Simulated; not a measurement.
# SiHCl₂O: frequency calculation

The run: frequency calculation of SiHCl₂O, multiplicity 2, SMILES [O][SiH](Cl)Cl. Method and program: HF/3-21G, UHF.

The geometry was optimised with HF/3-21G. Figures and captions count atoms from 1; the log counts them from 0 in places.

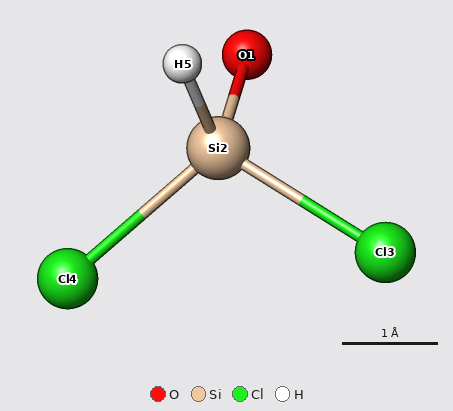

**Figure 1.** The input geometry (ball-and-stick view, seen at a tilt; atoms are numbered from 1 in the order of the input). Bond lengths as drawn: Cl–Si 2.14 Å, H–Si 1.46 Å and O–Si 1.71 Å.

**Summary**

| quantity | value |
| --- | --- |
| outcome | converged |
| total energy | −1277.093367 hartree |
| basis functions | 50 |
| largest force | 0.002 eV/Å |
| ⟨S²⟩ | 0.755 |
| zero-point energy | 0.015059 hartree |
| dipole moment | 2.40 D |
| wavenumbers, lowest and highest | 163 and 2440 cm⁻¹ |
| hardware | 1 thread of Arm Neoverse V1, 112 GiB of memory available, shared host |
| wall time | 13 s |
| peak memory | 0.14 GiB |

**Input file**
```yaml
crystal:
  periodic: [false, false, false]
  atoms:
    - symbol: O
      position_ang: [0.052810, -0.744254, 1.590540]
    - symbol: Si
      position_ang: [0.126342, -0.052182, 0.023348]
    - symbol: Cl
      position_ang: [-0.510371, 1.988449, 0.087147]
    - symbol: Cl
      position_ang: [-1.133539, -1.136633, -1.322131]
    - symbol: H
      position_ang: [1.514559, -0.128981, -0.420204]
basis:
  gaussian: {orbitals: 3-21G.json}
magnetization: {spin_polarized: true, initial_magnetization: 1}
hamiltonian: {xc: hf}
phonons: {temperatures: {t_min: 298.15, t_max: 298.15, t_step: 1}}
```

Launched with:
```bash
dft run run.yaml --threads 1 --pin off --max-ram 3480MiB --events-out events.jsonl --progress --plain --runs-dir runs
```

**Output**
```
Functional definition: HF
  name "HF"
  exchange = exact_x
  correlation = 0
587 factors; integrals over basis functions are off by at most 2.6e-4 eV
mean field evaluation 1: about -34743.6342 eV, gradient 2.8e1 eV
mean field evaluation 2: about -34743.7410 eV, gradient 2.8e1 eV
mean field evaluation 4: about -34750.6998 eV, gradient 6.6e0 eV
mean field evaluation 8: about -34751.4437 eV, gradient 7.4e-1 eV
mean field evaluation 16: about -34751.4809 eV, gradient 2.1e-5 eV
mean field evaluation 32: about -34751.4397 eV, gradient 9.1e-2 eV
mean field evaluation 64: about -34747.2094 eV, gradient 9.1e0 eV
mean field evaluation 96: about -34751.4689 eV, gradient 3.8e-1 eV
mean field evaluation 128: about -34751.4809 eV, gradient 2.6e-6 eV
mean field -34751.48088288 eV, -1277.0933670459 hartree, gradient 2.6e-6 eV, S^2 0.755125; 4 other end points of the search recorded, 0 dependent functions left out
the calculation of the forces begins
reference -34751.48088288 eV, -1277.0933670459 hartree; 29, 28 occupied and 21, 22 virtual orbitals, 587 factors
these checks for a lower state are left out or cut short: stability, starts, cluster_reference, orbital_swaps, neighbouring_geometries, increment
587 factors; integrals over basis functions are off by at most 2.6e-4 eV
mean field -34751.48078131 eV, -1277.0933633135 hartree, gradient 4.5e-6 eV, S^2 0.755090; 0 other end points of the search recorded, 0 dependent functions left out
[... from here on the field's lines of each further geometry are left out, up to the last ...]
the calculation of the forces begins
reference -34751.48085040 eV, -1277.0933658524 hartree; 29, 28 occupied and 21, 22 virtual orbitals, 587 factors
these checks for a lower state are left out or cut short: stability, starts, cluster_reference, orbital_swaps, neighbouring_geometries, increment
587 factors; integrals over basis functions are off by at most 2.6e-4 eV
mean field -34751.48084591 eV, -1277.0933656873 hartree, gradient 2.3e-6 eV, S^2 0.755120; 0 other end points of the search recorded, 0 dependent functions left out
the calculation of the forces begins
reference -34751.48084591 eV, -1277.0933656873 hartree; 29, 28 occupied and 21, 22 virtual orbitals, 587 factors
Total energy: -34751.48088288 eV, -1277.0933670459 hartree
Atom 0 at     0.052810    -0.744254     1.590540 Å, force    -0.000837    -0.000089     0.000567 eV/Å
Atom 1 at     0.126342    -0.052182     0.023348 Å, force     0.001511    -0.000566     0.000588 eV/Å
Atom 2 at    -0.510371     1.988449     0.087147 Å, force    -0.000710     0.001483     0.000325 eV/Å
Atom 3 at    -1.133539    -1.136633    -1.322131 Å, force    -0.001188    -0.000910    -0.000754 eV/Å
Atom 4 at     1.514559    -0.128981    -0.420204 Å, force     0.001224     0.000083    -0.000725 eV/Å
Dipole moment:     0.491206    -0.082997    -0.033160 e Å
Vibrations: 162.94 177.09 269.15 475.51 550.05 793.04 794.36 947.77 2440.44 cm⁻¹, zero-point energy 0.409789 eV
```

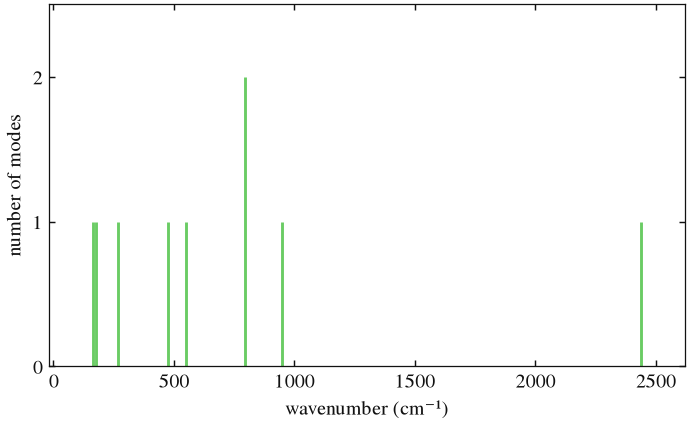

**Figure 2.** Harmonic vibrational wavenumbers from the force constants; neighbouring modes closer than 10 cm⁻¹ are counted in one stick. 9 modes from 163 to 2440 cm⁻¹, none imaginary.

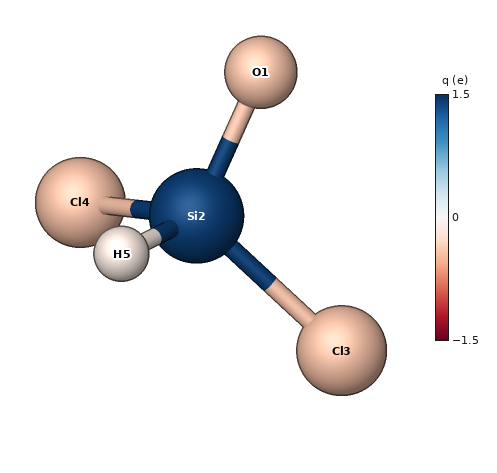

**Figure 3.** Mulliken charges, as the colour of each atom (ball-and-stick view, seen at a tilt; atoms are numbered from 1 in the order of the input; Mulliken charges depend strongly on the basis). By element: O −0.42, Si +1.41, Cl −0.43 and H −0.13 e.
